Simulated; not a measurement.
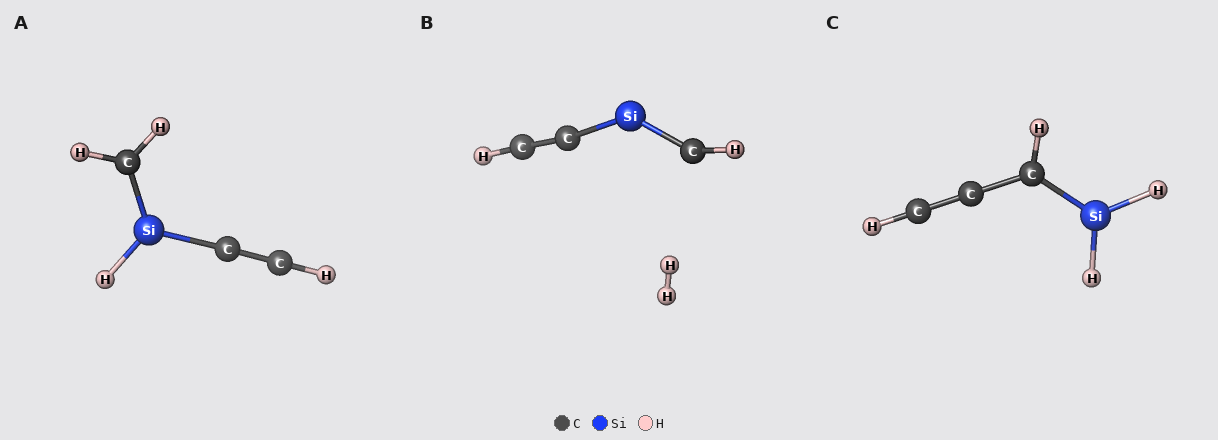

3 stationary structures of one formula. Geometries: PBE0-D4/def2-TZVP. Electronic energies: RHF-CCSD(T) (frozen core)/def2-TZVPP, without zero-point energy. No frequency run is at hand to confirm each as a minimum. Each is one conformer, not always the lowest.

**Which is lowest in energy, and by how much?**

A is lowest (Cs); C lies 38.0 kJ/mol above it (Cs), B lies 308.7 kJ/mol above it (Cs).

Run times: 3 timed runs behind this (CCSD(T)/def2-TZVPP; inputs of 8 atoms) took 37 to 38 s of wall time each, on 2 threads of Arm Neoverse V2. The hosts were shared, and the program was a development build.
